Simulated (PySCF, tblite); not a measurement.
# C4H8O2: protonation, NMR shifts, electronic excitations, part 3 of 3

tblite 0.8.0 and PySCF 2.14.0. Atoms count from 0.

## Step 18: Electronic excitations: TDDFT CAM-B3LYP/def2-SVPD

Job settings and geometry (Å):

```
{"job": {"kind": "uv", "xc": "CAM-B3LYP", "basis": "def2-SVPD", "nstates": 6, "ntriplets": 0}, "charge": 0, "multiplicity": 1}
C     -2.239355     0.221185    -0.588342
C     -1.077759    -0.518798     0.042802
C      0.249475     0.147397    -0.207400
O      0.418799     1.157343    -0.838571
O      1.250939    -0.531184     0.368506
C      2.546174     0.010920     0.187479
H     -2.112002     0.299442    -1.677519
H     -2.312904     1.246233    -0.197686
H     -3.188613    -0.295364    -0.386618
H     -0.998431    -1.554479    -0.328090
H     -1.194495    -0.615877     1.135160
H      3.238345    -0.659942     0.709687
H      2.610977     1.025595     0.607952
H      2.804026     0.066023    -0.880822
```

Level: TDDFT CAM-B3LYP/def2-SVPD, vertical, gas phase, core orbitals frozen in the response.

The program printed:

```text
coarse grid: 11480 points
cycle   1  E = -307.1315815245  dE =  8.553e-01  |g| = 8.880e-01  |ddm| = 5.106e+00
cycle   2  E = -306.9609731472  dE =  1.706e-01  |g| = 1.348e+00  |ddm| = 2.288e+00
cycle   3  E = -307.2833195973  dE = -3.223e-01  |g| = 1.567e-01  |ddm| = 1.579e+00
cycle   4  E = -307.2871486637  dE = -3.829e-03  |g| = 6.862e-02  |ddm| = 1.846e-01
cycle   5  E = -307.2879650500  dE = -8.164e-04  |g| = 1.226e-02  |ddm| = 7.189e-02
cycle   6  E = -307.2879978018  dE = -3.275e-05  |g| = 3.835e-03  |ddm| = 2.332e-02
cycle   7  E = -307.2880017100  dE = -3.908e-06  |g| = 7.442e-04  |ddm| = 6.843e-03
final grid: 110224 points
cycle   8  E = -307.3565287322  dE = -2.962e-05  |g| = 3.620e-03  |ddm| = 6.167e-02
cycle   9  E = -307.3565286471  dE =  8.512e-08  |g| = 3.914e-03  |ddm| = 1.134e-02
cycle  10  E = -307.3565317469  dE = -3.100e-06  |g| = 5.261e-04  |ddm| = 4.539e-03
cycle  11  E = -307.3565317924  dE = -4.550e-08  |g| = 2.122e-04  |ddm| = 7.837e-04
cycle  12  E = -307.3565317998  dE = -7.472e-09  |g| = 8.946e-05  |ddm| = 3.003e-04
cycle  13  E = -307.3565318014  dE = -1.559e-09  |g| = 1.544e-05  |ddm| = 8.697e-05
cycle  14  E = -307.3565318015  dE = -5.809e-11  |g| = 4.303e-06  |ddm| = 2.939e-05
converged SCF energy = -307.3565318015

Static polarisability (au): isotropic 56.924, principal 46.401 55.948 68.424

Singlet excitations
state   eV       nm        f      main configurations
  1   6.0079    206.4   0.00072   H->L+1 0.95
  2   7.7542    159.9   0.01655   H->L 0.89
  3   8.2353    150.6   0.12122   H-1->L+1 0.90
  4   8.3764    148.0   0.01532   H-1->L 0.87
  5   8.8230    140.5   0.00003   H-3->L+1 0.88
  6   8.8713    139.8   0.00331   H->L+2 0.82
```

Wall time 22 s (1 thread of Arm Neoverse V1, shared host); peak memory 0.99 GiB.

Frontier orbitals and where they lie:

```
orbital      eV                       atoms
 HOMO−3  -11.58   O4 33 %, C5 13 %, O3 10 %
 HOMO−2  -11.28   C1 23 %, C0 22 %, O3 11 %
 HOMO−1  -10.28   O4 46 %, O3 23 %, C5 11 %
   HOMO   -9.57   O3 66 %, O4 10 %, C1 10 %
   LUMO    1.19   C5 17 %, C2 17 %, C1 11 %
 LUMO+1    1.46   C2 35 %, O3 29 %, O4 12 %
 LUMO+2    1.76  C5 18 %, C0 16 %, H11 10 %
```

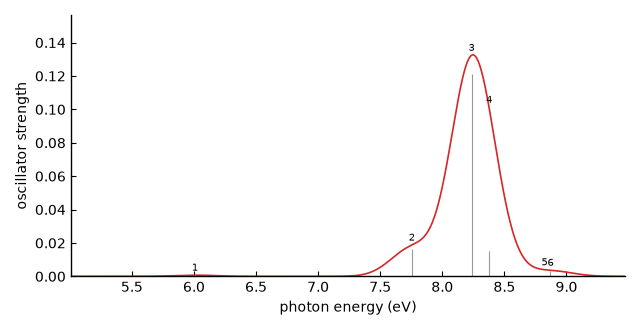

Absorption spectrum from the 6 singlet states computed; above the last one it falls off for lack of states. Lines are broadened to a width of 0.40 eV (Gaussian).

Ground-state properties from the same run:

```
           property  computed
  dipole moment (D)      1.82
polarisability (Å³)      8.44
 HOMO–LUMO gap (eV)     10.76
      −ε(HOMO) (eV)      9.57
```

## Step 19: NMR shifts (C₄H₉O₂+): GIAO PBE0/pcSseg-1

Job settings and geometry (Å):

```
{"job": {"kind": "nmr", "xc": "PBE0", "basis": "pcSseg-1", "pop": false}, "charge": 1, "multiplicity": 1}
C     -2.299533     0.276528    -0.595484
C     -1.127345    -0.475627     0.006008
C      0.203891     0.111831    -0.239852
O      0.305445     1.093376    -1.055947
O      1.203668    -0.391078     0.367011
C      2.553668     0.092268     0.200980
H     -2.224917     0.338491    -1.689683
H     -2.376156     1.295684    -0.192037
H     -3.228343    -0.254197    -0.350104
H     -1.057355    -1.512819    -0.376089
H     -1.206580    -0.598425     1.100848
H      3.166354    -0.524122     0.866127
H      2.615073     1.144946     0.516350
H      2.878133    -0.053998    -0.840309
H      1.205932     1.438809    -1.190916
```

Method: GIAO PBE0/pcSseg-1 NMR shielding, non-relativistic, gas phase.

The program printed:

```text
coarse grid: 12096 points
cycle   1  E = -307.4809381190  dE =  1.123e+00  |g| = 7.258e-01  |ddm| = 3.191e+00
cycle   2  E = -307.3991096607  dE =  8.183e-02  |g| = 1.014e+00  |ddm| = 9.941e-01
cycle   3  E = -307.5810575777  dE = -1.819e-01  |g| = 8.853e-02  |ddm| = 5.345e-01
cycle   4  E = -307.5824086368  dE = -1.351e-03  |g| = 3.227e-02  |ddm| = 7.483e-02
cycle   5  E = -307.5826316531  dE = -2.230e-04  |g| = 7.270e-03  |ddm| = 2.572e-02
cycle   6  E = -307.5826418820  dE = -1.023e-05  |g| = 2.381e-03  |ddm| = 5.461e-03
cycle   7  E = -307.5826427861  dE = -9.041e-07  |g| = 8.225e-04  |ddm| = 1.681e-03
final grid: 115600 points
cycle   8  E = -307.6379006528  dE = -2.048e-05  |g| = 1.243e-02  |ddm| = 2.165e-02
cycle   9  E = -307.6378709597  dE =  2.969e-05  |g| = 1.805e-02  |ddm| = 1.610e-02
cycle  10  E = -307.6379292044  dE = -5.824e-05  |g| = 1.882e-03  |ddm| = 9.641e-03
cycle  11  E = -307.6379299128  dE = -7.084e-07  |g| = 3.322e-04  |ddm| = 1.202e-03
cycle  12  E = -307.6379299280  dE = -1.528e-08  |g| = 1.360e-04  |ddm| = 2.330e-04
cycle  13  E = -307.6379299314  dE = -3.321e-09  |g| = 2.665e-05  |ddm| = 8.876e-05
cycle  14  E = -307.6379299315  dE = -1.432e-10  |g| = 6.582e-06  |ddm| = 2.321e-05
converged SCF energy = -307.6379299315

GIAO shielding tensors (ppm)
atom      isotropic    diamagn.    paramagn.     s11        s22        s33       span
  0 C      178.103     244.666     -66.562    172.434    176.665    185.210     12.776
  1 C      152.373     250.991     -98.618    138.754    141.285    177.080     38.326
  2 C      -17.174     259.212    -276.387    -91.661    -40.858     80.996    172.657
  3 O      104.669     392.675    -288.006    -61.668     98.820    276.855    338.523
  4 O       97.845     401.267    -303.423    -89.275    101.212    281.597    370.873
  5 C      126.847     248.332    -121.486     91.004    106.004    183.532     92.529
  6 H       29.590      27.482       2.109     25.140     27.663     35.968     10.827
  7 H       29.751      27.767       1.984     25.447     27.537     36.270     10.823
  8 H       29.495      25.508       3.987     24.449     26.681     37.355     12.906
  9 H       27.942      28.928      -0.986     23.037     27.525     33.263     10.226
 10 H       27.937      29.849      -1.912     22.808     27.973     33.029     10.220
 11 H       25.921      26.679      -0.758     22.211     24.281     31.273      9.062
 12 H       27.109      28.886      -1.776     23.660     24.905     32.763      9.103
 13 H       27.103      28.394      -1.291     23.663     24.816     32.830      9.167
 14 H       22.695      31.896      -9.201     16.830     21.827     29.428     12.598
```

Run time: 11 s. Hardware: 1 thread of Arm Neoverse V1, shared host; peak memory 0.99 GiB.

The references, computed at this level on geometries of the same kind, shield at (ppm): ¹H TMS 31.27, ¹³C TMS 184.4, ¹⁷O H2O 334.6. Their shielding less the atom's gives the shift. The references are single molecules in the gas phase, so shifts against H2O, NH3, PH3, H3PO4 or CFCl3 are not on the usual liquid scales and can be off by tens of ppm. Atoms listed in one row are averaged.

```csv
atoms,environment,σ (ppm),δ (ppm)
C2,"carbon bonded to C, 2 O",-17.2,201.6
C5,"carbon bonded to O, 3 H",126.8,57.6
C1,"carbon bonded to 2 C, 2 H",152.4,32.0
C0,"carbon bonded to C, 3 H",178.1,6.3
H14,hydrogen on an oxygen bonded to C,22.70,8.57
"H11, H12, H13",hydrogen on a carbon bonded to O,26.71,4.56
"H9, H10",hydrogen on a carbon bonded to 2 C,27.94,3.33
"H6, H7, H8",hydrogen on a carbon bonded to C,29.61,1.65
O4,oxygen bonded to 2 C,97.8,236.7
O3,"oxygen bonded to C, H",104.7,229.9
```

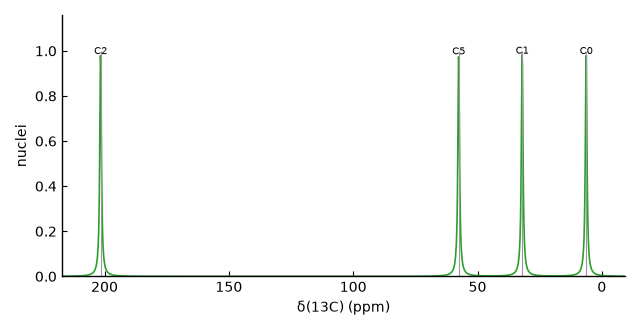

¹³C lines at the computed shifts, without couplings. Lines are broadened to a width of 0.78 ppm (Lorentzian).

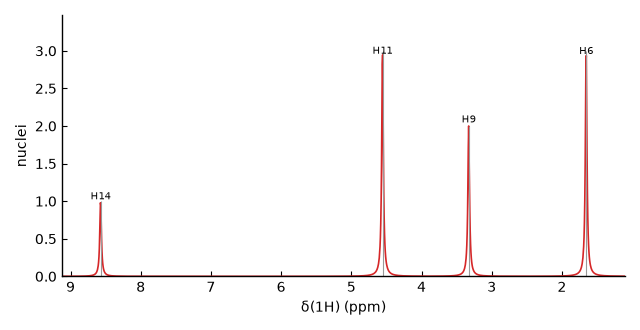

¹H lines at the computed shifts, without couplings. Lines are broadened to a width of 0.03 ppm (Lorentzian).

## Step 20: Electronic excitations (C4H9O2+): TDDFT CAM-B3LYP/def2-SVPD

The job, as its differences from that of step 19:

```diff
@@ -1,2 +1,2 @@
-{"job": {"kind": "nmr", "xc": "PBE0", "basis": "pcSseg-1", "pop": false}, "charge": 1, "multiplicity": 1}
+{"job": {"kind": "uv", "xc": "CAM-B3LYP", "basis": "def2-SVPD", "nstates": 6, "ntriplets": 0}, "charge": 1, "multiplicity": 1}
 C     -2.299533     0.276528    -0.595484
```

With the program's defaults for keys left out, this is: TDDFT CAM-B3LYP/def2-SVPD, vertical, gas phase, core orbitals frozen in the response.

The program printed:

```text
coarse grid: 12096 points
cycle   1  E = -307.4897808378  dE =  1.230e+00  |g| = 7.478e-01  |ddm| = 5.892e+00
cycle   2  E = -307.4727322096  dE =  1.705e-02  |g| = 8.700e-01  |ddm| = 2.225e+00
cycle   3  E = -307.6061910108  dE = -1.335e-01  |g| = 7.603e-02  |ddm| = 1.380e+00
cycle   4  E = -307.6072187768  dE = -1.028e-03  |g| = 2.558e-02  |ddm| = 1.345e-01
cycle   5  E = -307.6073566996  dE = -1.379e-04  |g| = 6.372e-03  |ddm| = 5.350e-02
cycle   6  E = -307.6073662277  dE = -9.528e-06  |g| = 1.827e-03  |ddm| = 1.367e-02
final grid: 115600 points
cycle   7  E = -307.6744511253  dE = -3.239e-05  |g| = 5.091e-03  |ddm| = 7.326e-02
cycle   8  E = -307.6744494543  dE =  1.671e-06  |g| = 6.186e-03  |ddm| = 1.666e-02
cycle   9  E = -307.6744565725  dE = -7.118e-06  |g| = 8.838e-04  |ddm| = 7.512e-03
cycle  10  E = -307.6744567274  dE = -1.549e-07  |g| = 1.665e-04  |ddm| = 1.175e-03
cycle  11  E = -307.6744567333  dE = -5.910e-09  |g| = 6.061e-05  |ddm| = 3.698e-04
cycle  12  E = -307.6744567340  dE = -7.185e-10  |g| = 1.603e-05  |ddm| = 7.997e-05
converged SCF energy = -307.6744567340

Static polarisability (au): isotropic 53.701, principal 42.246 51.285 67.572

Singlet excitations
state   eV       nm        f      main configurations
  1   7.1269    174.0   0.09925   H->L 0.98
  2   7.3791    168.0   0.00190   H-1->L 0.82, H-4->L 0.09
  3   7.6484    162.1   0.00637   H-2->L 0.72, H-1->L 0.10, H-4->L 0.10
  4   8.0738    153.6   0.00608   H-4->L 0.65, H-2->L 0.20
  5   8.4362    147.0   0.12695   H-3->L 0.94
  6   9.0811    136.5   0.00436   H-6->L 0.86
```

Wall time 23 s (1 thread of Arm Neoverse V1, shared host); peak memory 0.99 GiB.

The orbitals next to the gap, with their largest atomic shares:

```csv
orbital,eV,atoms
HOMO−3,-17.28,"O4 34 %, C5 18 %, O3 14 %"
HOMO−2,-17.08,"C0 33 %, C1 29 %, O4 11 %"
HOMO−1,-16.26,"C0 41 %, H8 20 %, C1 11 %"
HOMO,-15.87,"C0 32 %, C1 18 %, H7 14 %"
LUMO,-5.45,"C2 43 %, O3 20 %, O4 19 %"
LUMO+1,-3.80,"O3 26 %, H14 18 %, C5 14 %"
LUMO+2,-2.54,"O4 16 %, C2 14 %, O3 11 %"
```

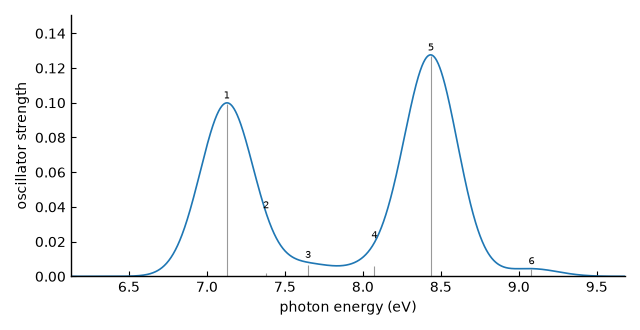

Absorption spectrum from the 6 singlet states computed; above the last one it falls off for lack of states. Lines are broadened to a width of 0.40 eV (Gaussian).

Further results of this job:

| property | computed |
| --- | --- |
| polarisability (Å³) | 7.96 |
| HOMO–LUMO gap (eV) | 10.42 |
| −ε(HOMO) (eV) | 15.87 |

## Step 21: Spectra of the species

Job settings and geometry (Å):

```
{"job": {"kind": "pa", "geom": {"xc": "PBE0", "basis": "def2-SVP", "d3": "d3bj", "grid": 1}, "hess": 1, "level": {"xc": "wB97X", "basis": "def2-TZVP", "d3": "d3bj", "solvents": ["diethylether", "1,4-dioxane"]}, "spectra": true}, "charge": 0, "multiplicity": 1}
C     -2.239355     0.221185    -0.588342
C     -1.077759    -0.518798     0.042802
C      0.249475     0.147397    -0.207400
O      0.418799     1.157343    -0.838571
O      1.250939    -0.531184     0.368506
C      2.546174     0.010920     0.187479
H     -2.112002     0.299442    -1.677519
H     -2.312904     1.246233    -0.197686
H     -3.188613    -0.295364    -0.386618
H     -0.998431    -1.554479    -0.328090
H     -1.194495    -0.615877     1.135160
H      3.238345    -0.659942     0.709687
H      2.610977     1.025595     0.607952
H      2.804026     0.066023    -0.880822
```

The program printed:

```text
nmr CCC(=O)OC +0: GIAO PBE0/pcSseg-1 NMR shielding, non-relativistic, gas phase
uv CCC(=O)OC +0: TDDFT CAM-B3LYP/def2-SVPD, vertical, gas phase, core orbitals frozen in the response
nmr CCC(=[OH+])OC +1: GIAO PBE0/pcSseg-1 NMR shielding, non-relativistic, gas phase
uv CCC(=[OH+])OC +1: TDDFT CAM-B3LYP/def2-SVPD, vertical, gas phase, core orbitals frozen in the response
```

Wall time 66 s (1 thread of Arm Neoverse V1, shared host); peak memory 0.99 GiB.

This step only lists the spectra that were run on the species above.

## Step 22: What came out

What follows sums up all 3 parts.

| quantity | value |
| --- | --- |
| strongest single infrared mode (GFN2-xTB) | 1786 cm⁻¹, 412 km/mol |
| zero-point energy (GFN2-xTB) | 72.2 kcal/mol |
| point group | Cs |
| rotational constants (main isotopes) | 9.63, 2.16, 1.83 GHz |
| proton affinity (−ΔH), O3 (wB97X-D3(BJ)/def2-TZVP) | 824.5 kJ/mol |
| ¹³C shifts against TMS (PBE0/pcSseg-1) | 178.9, 51.8, 28.2, 9.6 ppm |
| ¹H shifts against TMS (PBE0/pcSseg-1, means over atoms taken as alike) | 3.59, 2.17, 1.04 ppm |
| ¹⁷O shifts against H2O (PBE0/pcSseg-1) | 440.7, 184.3 ppm |
| lowest singlet (CAM-B3LYP/def2-SVPD) | 6.01 eV (206 nm), f = 0.001 |
| brightest single state of those computed | state 3, 8.24 eV, f = 0.121 |

All 36 modes are real, so the xTB geometry is a minimum. The strongest single mode, at 1786 cm⁻¹, moves mainly C2 and O3. GFN2-xTB is a fitted tight-binding method: band positions and strengths are rough. Its intensities can rank the bands wrongly. The optimisation took 6 steps and gained 0.024 eV; among the close pairs (by a distance rule), C0–H7 changed most, from 1.087 to 1.099 Å (PBE0/def2-SVP). The proton affinity (−ΔH) at O3 is 824.5 kJ/mol at wB97X-D3(BJ)/def2-TZVP; zero-point and thermal terms move it by -26.4 kJ/mol from the electronic value. C2 (ester carbonyl carbon) lies farthest downfield among carbon, at 178.9 ppm; it is a carbonyl in resonance with an O or N lone pair, the region of acids, esters and amides. H11, H12, H13 (mean) (hydrogen on a methyl carbon bonded to O) lies farthest downfield among hydrogen, at 3.59 ppm; its carbon carries O, which withdraws density. At PBE0/pcSseg-1: Shielding is most anisotropic at O3 (span 746 ppm, paramagnetic term -510 ppm). The first singlet state (HOMO→LUMO+1 0.95) lies at 6.01 eV and is dark; of the 6 states computed, the strongest absorption comes from state 3 at 8.24 eV.
